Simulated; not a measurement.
# I: a trial structure relaxed, part 2 of 3

Where does I go from the start given, beta-tungsten (A15) type (Pm-3n, No. 223)?

DFT PBEsol, scalar-relativistic, plane waves, PAW.

### Step 3. A loose first relaxation (candidate A)

File input.yaml:

```yaml
crystal:
  lattice:
    - [7.135370161, 0.0, 0.0]
    - [0.0, 7.135370161, 0.0]
    - [0.0, 0.0, 7.135370161]
  atoms:
    - { symbol: I, position: [0.5, 0.5, 0.5] }
    - { symbol: I, position: [0.0, 0.0, 0.0] }
    - { symbol: I, position: [0.25, 0.0, 0.5] }
    - { symbol: I, position: [0.5, 0.25, 0.0] }
    - { symbol: I, position: [0.5, 0.75, 0.0] }
    - { symbol: I, position: [0.75, 0.0, 0.5] }
    - { symbol: I, position: [0.0, 0.5, 0.75] }
    - { symbol: I, position: [0.0, 0.5, 0.25] }
basis:
  ecutwfc: 420
kpoints:
  mp_grid: { grid: [4, 4, 4] }
hamiltonian:
  xc: pbesol
scf:
  occupations: { method: gaussian, width: 0.1 }
  lower_state_search: "off"
output:
  forces: true
  stress: true
  eigenvalues: true
relax:
  adjacent_minimum: "off"
  f_tol: 0.04
  max_steps: 70
  cell: { stress_tol: 0.4 }
```

What it wrote:

```text
Warning: RAYON_NUM_THREADS=1 ignored (pool sized by the plan → 1); use --threads N
Engine: dft, aarch64-unknown-linux-gnu
Pseudopotentials: kind: paw
Pseudopotential: I, paw, valence charge 17, recommended cutoff 420 eV (normal), I.paw
Functional definition: PBEsol
  exchange = pbesol_x
  correlation = pbesol_c
Crystal: 8 atoms, lattice volume = 363.287 Å³
Basis set: ecut = 420 eV, 7123 PW (Γ), exchange–correlation on 96×96×96 points (8 copies of the dense FFT grid, shifted against one another)
Bands: 82, of which v1, the nominal top of the filled ones, is band 68 counted from 1 (67 counted from 0)
Symmetry: 48 space group operations
Space group: Pm-3n (ITA 223), of the structure as read, at distance tolerance 7.1e-5 Å
k-points: 10 of 64
Non-local potential: I, projectors of the file, l = 0: 2, l = 1: 2, l = 2: 2, l = 3: 2
PAW form: soft (Blöchl's): semilocal exchange-correlation on the pseudo side does not see the compensation charge
PAW frozen core: I, regenerated for the run's functional, and the local potential with it (the file was generated under x = pbe(κ = 0.804, μ = 0.2195149727645171), c = pbe(β = 0.06672455060314922))
PAW one-centre angular grid: I, 590 points (default); XC on 64 Gauss nodes
Initial density: superposition of atomic densities (neutral atoms: chi_scale 0, normalization atom), corrected by the library's trained network
Initial wavefunctions: pseudopotential atomic-orbital guess
Functional: x = pbesol(κ = 0.804, μ = 0.12345679012345678), c = pbesol(β = 0.046)
SCF iter   1: F=—  HF=-59453.700282 eV  |F-HF|=—  |Δ(HF+E_count)|=         —  Δρ=2.65e-3  dr2=4.33e-2  ethr=1.77e-3  ⟨swp⟩=8.9  Hψ=3536  notcnv=0  defer=24
preconditioner: auto → LDOS  [metal: Δε(μ)=0.040 eV  Ē_g=9.419 eV  σ=0.100 eV  W_gap=0.22  n_scr=80 (ndim 8)  ℏωp=14.6 eV  f_vac=0.016  D(μ)=17.45/eV (n_scr^D=170)  β→1.0]
SCF iter   2: F=—  HF=-59453.691006 eV  |F-HF|=—  |Δ(HF+E_count)|=   9.28e-3  Δρ=1.86e-3  dr2=3.45e-2  ethr=3.18e-5  ⟨swp⟩=2.1  Hψ=1298  notcnv=0  defer=29
preconditioner: auto → Kerker (q_TF=auto, 2.316 Å⁻¹)  [metal: Δε(μ)=0.036 eV  Ē_g=9.420 eV  σ=0.100 eV  W_gap=0.20  n_scr=80 (ndim 8)  ℏωp=14.6 eV  f_vac=0.010  D(μ)=18.24/eV (n_scr^D=170)  β→0.5]
SCF iter   3: F=—  HF=-59453.688011 eV  |F-HF|=—  |Δ(HF+E_count)|=   3.00e-3  Δρ=6.80e-4  dr2=4.38e-3  ethr=2.53e-5  ⟨swp⟩=1.2  Hψ=772  notcnv=0  defer=29
SCF iter   4: F=—  HF=-59453.687772 eV  |F-HF|=—  |Δ(HF+E_count)|=   2.39e-4  Δρ=3.84e-4  dr2=1.36e-3  ethr=3.22e-6  ⟨swp⟩=1.0  Hψ=768  notcnv=0  defer=29
SCF iter   5: F=—  HF=-59453.687710 eV  |F-HF|=—  |Δ(HF+E_count)|=   6.21e-5  Δρ=1.00e-4  dr2=7.71e-5  ethr=9.97e-7  ⟨swp⟩=1.0  Hψ=768  notcnv=0  defer=29
SCF iter   6: F=—  HF=-59453.687802 eV  |F-HF|=—  |Δ(HF+E_count)|=   9.22e-5  Δρ=3.31e-5  dr2=4.60e-6  ethr=5.67e-8  ⟨swp⟩=2.0  Hψ=1053  notcnv=0  defer=29
SCF iter   7: F=—  HF=-59453.687805 eV  |F-HF|=—  |Δ(HF+E_count)|=   3.20e-6  Δρ=1.26e-5  dr2=1.38e-6  ethr=3.39e-9  ⟨swp⟩=2.0  Hψ=1025  notcnv=0  defer=29
SCF iter   8: F=—  HF=-59453.687805 eV  |F-HF|=—  |Δ(HF+E_count)|=   2.82e-7  Δρ=4.87e-6  dr2=1.82e-7  ethr=1.01e-9  ⟨swp⟩=2.0  Hψ=938  notcnv=0  defer=29
SCF iter   9: F=-59453.687805 eV  HF=-59453.687805 eV  |F-HF|=2.62e-9  |Δ(HF+E_count)|=   3.28e-8  Δρ=1.34e-6  dr2=1.05e-8  ethr=7.35e-11  ⟨swp⟩=15.2  Hψ=3729  notcnv=0
SCF 1 converged in 9 iterations: F = -59453.687805 eV  dr2 = 1.05e-8
relax step   1: F+E_penalty+E_count = -59453.68780547 eV  Δ(F+E_penalty+E_count) = +0.000e0 eV  max|allowed force component| = 1.952e-18 eV/Å  Δτ_max = 0.0000 Å  P = -4.481 GPa  Ω = 363.287 Å³  (9 SCF iters, dr2 threshold 1.00e-7 eV, accepted)
Crystal: 8 atoms, lattice volume = 313.929 Å³
Basis set: ecut = 420 eV, 6043 PW (Γ), exchange–correlation on 96×96×96 points (8 copies of the dense FFT grid, shifted against one another)
Initial density: handed on by an earlier stage of this run
Initial wavefunctions: those handed on with the density
iter 1 solved again at ethr=1.40e-5 eV; its pass at ethr=3.10e-3 eV (dr2=1.90e-2 eV) is discarded
SCF iter   1: F=—  HF=-59455.026120 eV  |F-HF|=—  |Δ(HF+E_count)|=         —  Δρ=1.68e-3  dr2=1.89e-2  ethr=1.40e-5  ⟨swp⟩=3.1  Hψ=4452  notcnv=0
preconditioner: auto → Kerker (q_TF=auto, 2.373 Å⁻¹)  [metal: Δε(μ)=0.043 eV  Ē_g=9.736 eV  σ=0.100 eV  W_gap=0.24  n_scr=80 (ndim 8)  ℏωp=15.7 eV  f_vac=0.000  D(μ)=11.27/eV (n_scr^D=80)]
SCF iter   2: F=—  HF=-59455.023798 eV  |F-HF|=—  |Δ(HF+E_count)|=   2.32e-3  Δρ=9.45e-4  dr2=6.61e-3  ethr=1.39e-5  ⟨swp⟩=1.0  Hψ=820  notcnv=0
SCF iter   3: F=—  HF=-59455.022709 eV  |F-HF|=—  |Δ(HF+E_count)|=   1.09e-3  Δρ=2.34e-4  dr2=2.06e-4  ethr=4.86e-6  ⟨swp⟩=2.0  Hψ=944  notcnv=0
SCF iter   4: F=—  HF=-59455.022886 eV  |F-HF|=—  |Δ(HF+E_count)|=   1.77e-4  Δρ=6.44e-5  dr2=2.88e-5  ethr=1.52e-7  ⟨swp⟩=2.0  Hψ=1076  notcnv=0
SCF iter   5: F=—  HF=-59455.022885 eV  |F-HF|=—  |Δ(HF+E_count)|=   9.17e-7  Δρ=2.27e-5  dr2=2.62e-6  ethr=2.12e-8  ⟨swp⟩=2.0  Hψ=1097  notcnv=0
SCF iter   6: F=-59455.022886 eV  HF=-59455.022886 eV  |F-HF|=6.04e-8  |Δ(HF+E_count)|=   1.26e-6  Δρ=8.76e-6  dr2=3.61e-7  ethr=5.88e-10  ⟨swp⟩=10.4  Hψ=3768  notcnv=0
SCF 2 converged in 6 iterations: F = -59455.022886 eV  dr2 = 3.61e-7
relax step   2: F+E_penalty+E_count = -59455.02288599 eV  Δ(F+E_penalty+E_count) = -1.335e0 eV  max|allowed force component| = 4.363e-18 eV/Å  Δτ_max = 0.0000 Å  P = -3.908 GPa  Ω = 313.929 Å³  energy of the carried Pulay correction = +6.794e-3 eV  (6 SCF iters, dr2 threshold 8.00e-7 eV, accepted)
Crystal: 8 atoms, lattice volume = 268.152 Å³
Basis set: ecut = 420 eV, 5257 PW (Γ), exchange–correlation on 96×96×96 points (8 copies of the dense FFT grid, shifted against one another)
iter 1 solved again at ethr=8.06e-6 eV; its pass at ethr=3.10e-3 eV (dr2=1.10e-2 eV) is discarded
SCF iter   1: F=—  HF=-59455.840651 eV  |F-HF|=—  |Δ(HF+E_count)|=         —  Δρ=1.48e-3  dr2=1.08e-2  ethr=8.06e-6  ⟨swp⟩=4.5  Hψ=4603  notcnv=0
preconditioner: auto → Kerker (q_TF=auto, 2.436 Å⁻¹)  [metal: Δε(μ)=0.052 eV  Ē_g=10.139 eV  σ=0.100 eV  W_gap=0.28  n_scr=80 (ndim 8)  ℏωp=17.0 eV  f_vac=0.000  D(μ)=7.90/eV (n_scr^D=56)]
SCF iter   2: F=—  HF=-59455.839240 eV  |F-HF|=—  |Δ(HF+E_count)|=   1.41e-3  Δρ=8.63e-4  dr2=3.51e-3  ethr=7.92e-6  ⟨swp⟩=1.0  Hψ=820  notcnv=0
SCF iter   3: F=—  HF=-59455.838686 eV  |F-HF|=—  |Δ(HF+E_count)|=   5.53e-4  Δρ=2.04e-4  dr2=1.51e-4  ethr=2.58e-6  ⟨swp⟩=2.0  Hψ=999  notcnv=0
SCF iter   4: F=—  HF=-59455.838819 eV  |F-HF|=—  |Δ(HF+E_count)|=   1.32e-4  Δρ=6.88e-5  dr2=1.95e-5  ethr=1.11e-7  ⟨swp⟩=2.1  Hψ=1004  notcnv=0
SCF iter   5: F=—  HF=-59455.838818 eV  |F-HF|=—  |Δ(HF+E_count)|=   1.01e-6  Δρ=2.32e-5  dr2=3.33e-6  ethr=1.43e-8  ⟨swp⟩=2.0  Hψ=1321  notcnv=0
SCF iter   6: F=-59455.838818 eV  HF=-59455.838818 eV  |F-HF|=1.48e-7  |Δ(HF+E_count)|=   4.39e-7  Δρ=9.83e-6  dr2=4.23e-7  ethr=5.88e-10  ⟨swp⟩=10.6  Hψ=3806  notcnv=0
SCF 3 converged in 6 iterations: F = -59455.838818 eV  dr2 = 4.23e-7
relax step   3: F+E_penalty+E_count = -59455.83881788 eV  Δ(F+E_penalty+E_count) = -8.159e-1 eV  max|allowed force component| = 8.366e-18 eV/Å  Δτ_max = 0.0000 Å  P = -1.198 GPa  Ω = 268.152 Å³  energy of the carried Pulay correction = +1.491e-2 eV  (6 SCF iters, dr2 threshold 8.00e-7 eV, accepted)
[... 10 lines left out ...]
relax step   4: F+E_penalty+E_count = -59455.86784668 eV  Δ(F+E_penalty+E_count) = -2.903e-2 eV  max|allowed force component| = 4.481e-18 eV/Å  Δτ_max = 0.0000 Å  P = +0.826 GPa  Ω = 251.945 Å³  energy of the carried Pulay correction = +1.836e-2 eV  (5 SCF iters, dr2 threshold 8.00e-7 eV, accepted)
[... 9 lines left out ...]
relax step   5: F+E_penalty+E_count = -59455.88131998 eV  Δ(F+E_penalty+E_count) = -1.347e-2 eV  max|allowed force component| = 7.373e-18 eV/Å  Δτ_max = 0.0000 Å  P = +0.014 GPa  Ω = 257.701 Å³  energy of the carried Pulay correction = +1.709e-2 eV  (4 SCF iters, dr2 threshold 8.00e-7 eV, accepted)
Basis set: ecut = 420 eV, 5041 PW (Γ), exchange–correlation on 90×90×90 points (8 copies of the dense FFT grid, shifted against one another)
Initial wavefunctions: pseudopotential atomic-orbital guess (no wavefunctions were taken with the density)
iter 1 solved again at ethr=3.54e-7 eV; its pass at ethr=3.10e-3 eV (dr2=4.82e-4 eV) is discarded
SCF iter   1: F=—  HF=-59455.871500 eV  |F-HF|=—  |Δ(HF+E_count)|=         —  Δρ=2.39e-4  dr2=1.83e-5  ethr=3.54e-7  ⟨swp⟩=3.3  Hψ=5447  notcnv=0
preconditioner: auto → Kerker (q_TF=auto, 2.453 Å⁻¹)  [metal: Δε(μ)=0.055 eV  Ē_g=10.245 eV  σ=0.100 eV  W_gap=0.30  n_scr=80 (ndim 8)  ℏωp=17.3 eV  f_vac=0.000  D(μ)=7.52/eV (n_scr^D=56)]
SCF iter   2: F=—  HF=-59455.871517 eV  |F-HF|=—  |Δ(HF+E_count)|=   1.71e-5  Δρ=1.22e-4  dr2=4.78e-6  ethr=1.35e-8  ⟨swp⟩=2.2  Hψ=1422  notcnv=0
SCF iter   3: F=—  HF=-59455.871486 eV  |F-HF|=—  |Δ(HF+E_count)|=   3.10e-5  Δρ=1.76e-5  dr2=2.35e-7  ethr=3.51e-9  ⟨swp⟩=3.0  Hψ=1532  notcnv=0
SCF iter   4: F=—  HF=-59455.871487 eV  |F-HF|=—  |Δ(HF+E_count)|=   1.73e-7  Δρ=1.86e-6  dr2=9.55e-9  ethr=1.73e-10  ⟨swp⟩=2.0  Hψ=1103  notcnv=0
SCF iter   5: F=-59455.871487 eV  HF=-59455.871487 eV  |F-HF|=1.16e-10  |Δ(HF+E_count)|=  9.02e-10  Δρ=4.98e-7  dr2=1.10e-9  ethr=3.76e-12  ⟨swp⟩=8.7  Hψ=3478  notcnv=0
SCF 6 converged in 5 iterations: F = -59455.871487 eV  dr2 = 1.10e-9
relax step   6: F+E_penalty+E_count = -59455.87148659 eV  Δ(F+E_penalty+E_count) = +9.833e-3 eV  max|allowed force component| = 9.252e-18 eV/Å  Δτ_max = 0.0000 Å  P = -0.018 GPa  Ω = 257.701 Å³  stress off target by 1.80e-2 GPa  SCF on the basis re-selected at this cell (its energy is not comparable with the rows above)  (5 SCF iters)
basis re-selected at this cell: Δ(F+E_penalty+E_count) = +9.833e-3 eV, ΔP = -0.032 GPa vs the last step (what re-selecting the basis moved, of the pressure what is left beyond the Pulay correction that the steps carried, after the strain that the cell walked since its last selection, with what the two solves' SCF thresholds leave and, on support functions, any second-order correction that the steps lacked; it is no measure of the basis error at this ecutwfc). The dense FFT grid was sized anew with the basis: this SCF ran on 45×45×45 points, the steps before it on 48×48×48, so part of this shift can come from that change (see relax.cell in the input reference). This SCF's stress stands 1.80e-2 GPa from its target on what of the cell is left free (relax.cell.stress_tol is 4.00e-1 GPa) and its largest allowed force component is 9.25e-18 eV/Å (relax.f_tol is 4.00e-2 eV/Å): within both
SCF converged after 5 iterations
Free energy (F): -59455.871487 eV
Harris-Foulkes:  -59455.871487 eV  (|F-HF|=1.16e-10)
Internal energy: -59455.833887 eV  (E = F + TS)
E sigma→0 (E₀):  -59455.852687 eV
Entropy (-TS):   -0.037600 eV (-4.700 meV/atom)
Fermi energy:    8.499123 eV
--- Per-component energies (eV) ---
  E_band       = -2723.067549
  E_kinetic    = 1513.740190
  E_local      = -13381.441617  (includes V_loc(G=0)·N_el)
  E_nonlocal   = -723.047507
  E_hartree    = 7101.015662
  E_xc         = -1017.549183
  E_vxc        = -1027.440232  (∫ρ·V_xc dr)
  E_paw        = -37875.825206  (= ΣΔE_a)
  E_vpaw       = -3306.909716  (= ΣTr[D̂ρ^β])
  E_aug_tail   = 0.000135  (compensation charges beyond the density's cutoff)
  E_ewald      = -15076.023497
  E_core_change = 3.297137  (= ΣΔE_core)
  E_smearing   = -0.037600  (= −TS)
  E_closure    = 0.000000  (closes the sum)
  Σ components = -59455.871487   (vs F -59455.871487, Δ=0.00e0)
--- Forces (eV/Å), atoms counted from 1 ---
  atom   1  I      0.00000000     0.00000000     0.00000000
  atom   2  I     -0.00000000     0.00000000     0.00000000
  atom   3  I      0.00000000     0.00000000     0.00000000
  atom   4  I     -0.00000000     0.00000000     0.00000000
  atom   5  I      0.00000000    -0.00000000    -0.00000000
  atom   6  I     -0.00000000    -0.00000000    -0.00000000
  atom   7  I      0.00000000    -0.00000000     0.00000000
  atom   8  I     -0.00000000     0.00000000    -0.00000000
  max |Σ_I F_I| component: 2.31e-18 eV/Å
--- Stress (GPa, compression-positive) ---
       -0.018007      -0.000000      -0.000000
       -0.000000      -0.018007      -0.000000
       -0.000000      -0.000000      -0.018007
  P = ⅓ Tr σ = -0.0180 GPa (-0.180 kbar)
--- Band table (eV; the first three rows and the last of 10) ---
  k-point 0: bands = ["-36.5494", "-36.5490", "-36.5490", "-36.5170", "-36.5170", "-36.5170", "-36.4799", "-36.4799", "-36.4799", "-36.4783", "-36.4783", "-36.4783", "-36.4715", "-36.4715", "-36.4715", "-36.4713", "-36.4713", "-36.4713", "-36.3191", "-36.3191", "-36.3184", "-36.3184", "-36.3181", "-36.3181", "-36.3181", "-36.3181", "-36.3181", "-36.3181", "-36.2985", "-36.2974", "-36.2974", "-36.2974", "-36.2961", "-36.2961", "-36.2960", "-36.2958", "-36.2958", "-36.2958", "-36.2958", "-36.2958", "-5.5659", "-4.2495", "-4.2495", "-3.7610", "-3.0676", "-3.0676", "-3.0676", "-3.0420", "3.5241", "3.5241", "3.8302", "3.8302", "3.8302", "4.5599", "5.2867", "5.2867", "5.2867", "6.4462", "6.4462", "6.4462", "7.6357", "7.6357", "7.6357", "8.0799", "8.0799", "8.0799", "8.7763", "8.7763", "8.7763", "10.2921", "10.2921", "10.2921", "14.6930", "15.0019", "15.0084", "15.0084", "15.0084", "15.3135", "15.3135", "16.8592", "16.8592", "16.8592"]
  k-point 1: bands = ["-36.5492", "-36.5490", "-36.5444", "-36.5217", "-36.5170", "-36.5170", "-36.4797", "-36.4795", "-36.4795", "-36.4786", "-36.4776", "-36.4776", "-36.4726", "-36.4726", "-36.4715", "-36.4714", "-36.4714", "-36.4714", "-36.3190", "-36.3189", "-36.3184", "-36.3183", "-36.3183", "-36.3183", "-36.3181", "-36.3181", "-36.3181", "-36.3181", "-36.2983", "-36.2975", "-36.2975", "-36.2975", "-36.2962", "-36.2962", "-36.2960", "-36.2960", "-36.2959", "-36.2958", "-36.2956", "-36.2956", "-5.4063", "-4.4482", "-4.1317", "-3.8211", "-3.1747", "-3.1427", "-3.0607", "-3.0607", "3.4359", "3.7394", "3.8327", "3.8327", "4.2682", "4.9318", "4.9467", "4.9467", "5.9491", "6.5872", "6.7892", "6.7892", "7.3413", "7.3413", "7.4168", "7.5913", "8.0680", "8.6589", "8.6589", "8.8359", "8.8359", "8.9799", "10.2323", "10.2323", "14.0575", "15.1508", "15.2717", "15.2717", "15.3744", "15.5510", "15.5510", "15.5867", "16.2643", "16.7061"]
  k-point 2: bands = ["-36.5491", "-36.5491", "-36.5330", "-36.5330", "-36.5170", "-36.5170", "-36.4793", "-36.4793", "-36.4792", "-36.4792", "-36.4753", "-36.4753", "-36.4751", "-36.4751", "-36.4714", "-36.4714", "-36.4714", "-36.4714", "-36.3187", "-36.3187", "-36.3184", "-36.3184", "-36.3184", "-36.3184", "-36.3181", "-36.3181", "-36.3181", "-36.3181", "-36.2978", "-36.2978", "-36.2975", "-36.2975", "-36.2963", "-36.2963", "-36.2961", "-36.2961", "-36.2958", "-36.2958", "-36.2954", "-36.2954", "-4.9704", "-4.9704", "-3.8860", "-3.8860", "-3.2974", "-3.2974", "-3.0537", "-3.0537", "3.5484", "3.5484", "3.8129", "3.8129", "4.7922", "4.7922", "5.6114", "5.6114", "6.5217", "6.5217", "6.6322", "6.6322", "6.9651", "6.9651", "7.3667", "7.3667", "7.8436", "7.8436", "8.8157", "8.8157", "9.0071", "9.0071", "10.1683", "10.1683", "14.3930", "14.3930", "14.6024", "14.6024", "15.7732", "15.7732", "16.0151", "16.0151", "16.0896", "16.0896"]
  k-point 9: bands = ["-36.5331", "-36.5331", "-36.5331", "-36.5331", "-36.5331", "-36.5331", "-36.4756", "-36.4756", "-36.4756", "-36.4756", "-36.4752", "-36.4752", "-36.4752", "-36.4752", "-36.4752", "-36.4752", "-36.4747", "-36.4747", "-36.3184", "-36.3184", "-36.3184", "-36.3184", "-36.3184", "-36.3184", "-36.3183", "-36.3183", "-36.3183", "-36.3183", "-36.2974", "-36.2974", "-36.2974", "-36.2974", "-36.2974", "-36.2974", "-36.2956", "-36.2956", "-36.2956", "-36.2956", "-36.2956", "-36.2956", "-3.9615", "-3.9615", "-3.9615", "-3.9615", "-3.9615", "-3.9615", "-3.8127", "-3.8127", "5.0999", "5.0999", "5.0999", "5.0999", "5.0999", "5.0999", "5.5160", "5.5160", "6.9929", "6.9929", "6.9929", "6.9929", "6.9929", "6.9929", "7.2625", "7.2625", "7.2625", "7.2625", "7.7150", "7.7150", "7.7150", "7.7150", "7.7150", "7.7150", "15.5287", "15.5287", "15.5287", "15.5287", "15.5287", "15.5287", "16.1303", "16.1303", "16.1303", "16.1303"]
--- Relaxed structure (5 steps of the walk, 5 accepted, 1 SCFs on fresh bases) ---
  F+E_penalty+E_count = -59455.87148659 eV   max|allowed force component| = 9.252e-18 eV/Å   (the final SCF, on the basis selected at the relaxed cell)
  cell:  # Å, volume = 257.7013 Å³
    - [6.363638834536465, -7.16606433474084e-33, -9.244463733058732e-33]
    - [-8.193226971747365e-33, 6.363638834536465, 0.0]
    - [-6.162975822039155e-33, 0.0, 6.363638834536465]
  atoms:
    - { symbol: I, position: [0.5, 0.5, 0.5] }
    - { symbol: I, position: [1.1997238747390948e-34, -8.668498482747133e-35, 5.2322023580741126e-36] }
    - { symbol: I, position: [0.25, 1.9166290888166017e-34, 0.5] }
    - { symbol: I, position: [0.5, 0.25, -1.2762004912011272e-35] }
    - { symbol: I, position: [0.5, 0.75, 1.577129006337968e-36] }
    - { symbol: I, position: [0.75, -3.4389319948786156e-35, 0.5] }
    - { symbol: I, position: [-1.1955902262031597e-34, 0.5, 0.75] }
    - { symbol: I, position: [-1.54422799206106e-34, 0.5, 0.25] }
```

It took 72 s on 1 thread of an Arm CPU, shared host; peak memory 0.63 GiB.

The steps of the relaxation:

| step | E - E(step 1) (eV/cell) | largest force component (eV/Å) | pressure (GPa) | volume (Å³) |
| --- | --- | --- | --- | --- |
| 1 | 0.0000 | 0.0000 | -4.48 | 363.29 |
| 2 | -1.3351 | 0.0000 | -3.91 | 313.93 |
| 3 | -2.1510 | 0.0000 | -1.20 | 268.15 |
| 4 | -2.1800 | 0.0000 | 0.83 | 251.94 |
| 5 | -2.1935 | 0.0000 | 0.01 | 257.70 |
| 6 | -2.1837 | 0.0000 | -0.02 | 257.70 |

Step 1 is the start. Step 6 repeats the geometry before it on a plane-wave basis chosen anew for that cell, so its energy need not be comparable with the rows above.

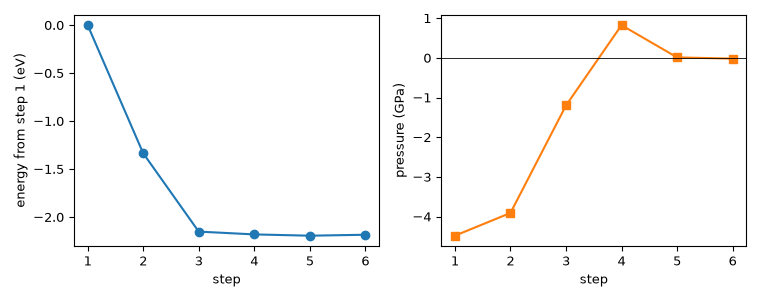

Energy and pressure along the relaxation.

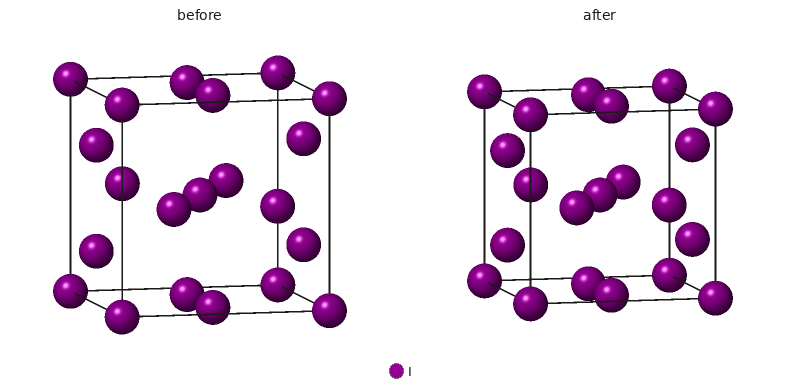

The structure before (left) and after (right) the relaxation, drawn at the same scale.

|  | before | after | change |
| --- | --- | --- | --- |
| a (Å) | 7.135 | 6.364 | -10.8 % |
| b (Å) | 7.135 | 6.364 | -10.8 % |
| c (Å) | 7.135 | 6.364 | -10.8 % |
| volume (Å³/atom) | 45.41 | 32.21 | -29.1 % |
| shortest distance (Å) | 3.568 | 3.182 | -10.8 % |
| space group (0.01 Å) | Pm-3n | Pm-3n | same |

Forces and stress were held to the start's 48 operations: a distortion of lower symmetry was not tested.

(Continued in part 3 of 3.)
